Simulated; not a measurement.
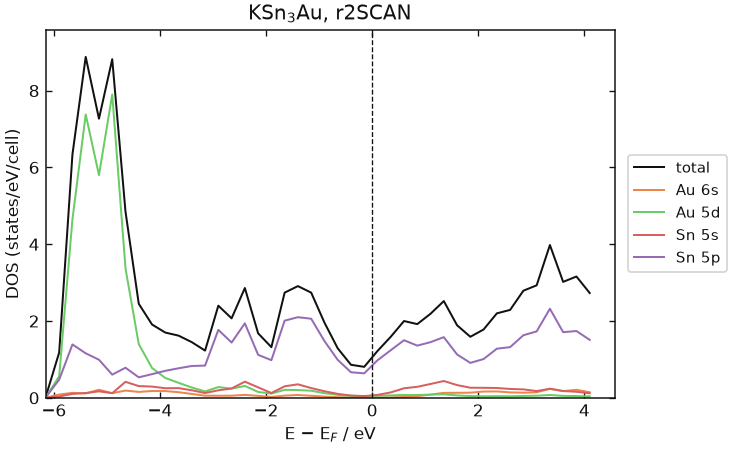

Density of states. Energies are counted from the Fermi level. The partial curves are projected on Löwdin-orthogonalised atomic shells.

Structure: KSn₃Au, space group P1 (No. 1), 5 atoms in the cell.

DFT with r2SCAN, PAW plane waves, no spin polarisation, 4×4×3 k mesh, 500 eV cutoff, Fermi-Dirac smearing of 0.1 eV.

> What is the density of states at the Fermi level?

It is a metal. The density of states at the Fermi level is about 1 per eV and cell (mean within 0.25 eV), or 0.2 per atom.

> Where is the centre of the Au 5d band?

Over the range shown, the centre of the Au 5d weight lies 4.7 eV below the Fermi level, and the shell is essentially full.

> Which states dominate at the Fermi level?

By projected weight, the states within 0.3 eV of the Fermi level are Sn 5p (85 %).

> Where is the tallest peak in the window, and which states make it?

The tallest peak in the window is at −5.4 eV; by projected weight it is Au 5d (85 %) and Sn 5p (15 %).

The structure was built from a prototype or by substitution, so it need not be a known phase. The atoms aren't at rest in this cell (largest force 2.8 eV/Å), so the relaxed material can differ. The cell is at 6 GPa in this functional. Spin-orbit coupling is left out, which matters for Au.

Run time: the run behind this (5 atoms in its input) took 1.7 min of wall time on one thread (processor not recorded). The program was a development build.
